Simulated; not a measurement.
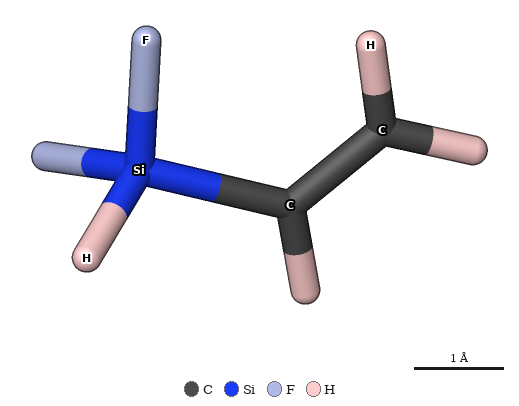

Starting structure of C2H4F2Si. Style: stick. Shown at a tilt.

The start comes from PBE-D4/def2-SVP.

The calculation used RKS PBE0-D4/def2-TZVP.

The input:
```yaml
crystal:
  periodic: [false, false, false]
  atoms:
    - {symbol: C, position_ang: [0.742970, -0.686801, -1.180033]}
    - {symbol: C, position_ang: [-0.224112, -0.700789, -0.239443]}
    - {symbol: Si, position_ang: [-0.412196, 0.697093, 0.964786]}
    - {symbol: F, position_ang: [0.740870, 1.802423, 0.623938]}
    - {symbol: F, position_ang: [-1.856682, 1.428409, 0.762837]}
    - {symbol: H, position_ang: [1.448457, 0.156995, -1.266891]}
    - {symbol: H, position_ang: [0.870883, -1.510982, -1.902937]}
    - {symbol: H, position_ang: [-0.914997, -1.562762, -0.187885]}
    - {symbol: H, position_ang: [-0.306591, 0.330215, 2.408429]}
basis:
  gaussian: {orbitals: def2-TZVP}
hamiltonian: {xc: pbe0, dispersion: d4}
relax: {f_tol: 0.005, max_steps: 150}
```

Q: What does the optimiser find from here?

A: The largest move after the best rigid fit is that of H8, 0.077 Å. By element the largest moves are H 0.077 Å, F 0.071 Å, C 0.037 Å, Si 0.020 Å. Among the contacts that change: Si3–F4 1.633 → 1.590 Å, C1–C2 1.349 → 1.331 Å, C1–H6 1.103 → 1.086 Å, Si3–H9 1.493 → 1.476 Å. The energy falls by 9.24 kJ/mol in 9 accepted moves (11 points after the start). The largest force component goes from 1.2 to 0.0032 eV/Å. The line search rejected the trial steps at points 3, 5 of the run, counted from 0. The run took roughly 2.1 core-minutes on a shared host.

History of the run:

```json
{"step": "0", "E − E(0), kJ/mol": "0.00", "largest force component, eV/Å": "1.2080", "note": ""}
{"step": "1", "E − E(0), kJ/mol": "-6.81", "largest force component, eV/Å": "0.8249", "note": ""}
{"step": "2", "E − E(0), kJ/mol": "-8.71", "largest force component, eV/Å": "0.1028", "note": ""}
{"step": "3", "E − E(0), kJ/mol": "-8.71", "largest force component, eV/Å": "0.1333", "note": "rejected"}
{"step": "4", "E − E(0), kJ/mol": "-9.01", "largest force component, eV/Å": "0.0440", "note": ""}
{"step": "5", "E − E(0), kJ/mol": "-8.94", "largest force component, eV/Å": "0.0846", "note": "rejected"}
{"step": "6", "E − E(0), kJ/mol": "-9.22", "largest force component, eV/Å": "0.0246", "note": ""}
{"step": "7", "E − E(0), kJ/mol": "-9.22", "largest force component, eV/Å": "0.0186", "note": ""}
{"step": "8", "E − E(0), kJ/mol": "-9.23", "largest force component, eV/Å": "0.0150", "note": ""}
{"step": "9", "E − E(0), kJ/mol": "-9.23", "largest force component, eV/Å": "0.0098", "note": ""}
{"step": "10", "E − E(0), kJ/mol": "-9.24", "largest force component, eV/Å": "0.0155", "note": ""}
{"step": "11", "E − E(0), kJ/mol": "-9.24", "largest force component, eV/Å": "0.0032", "note": ""}
```

The structure at the end:

```xyz
9

C     0.7491   -0.6957   -1.1610
C    -0.2278   -0.6690   -0.2574
Si   -0.4111    0.7065    0.9471
F     0.6731    1.8206    0.6153
F    -1.8455    1.3757    0.8025
H     1.4787    0.1051   -1.2351
H     0.8600   -1.5138   -1.8668
H    -0.9329   -1.4979   -0.2255
H    -0.2550    0.3222    2.3637
```

The end point in the same view:

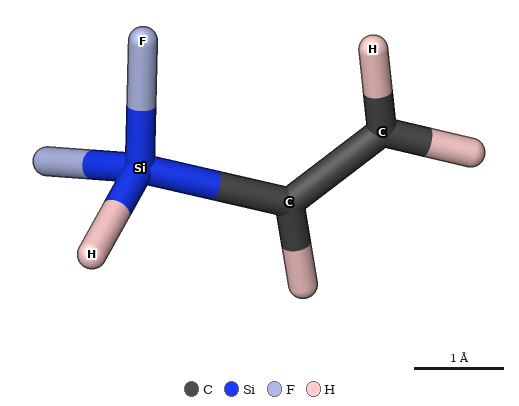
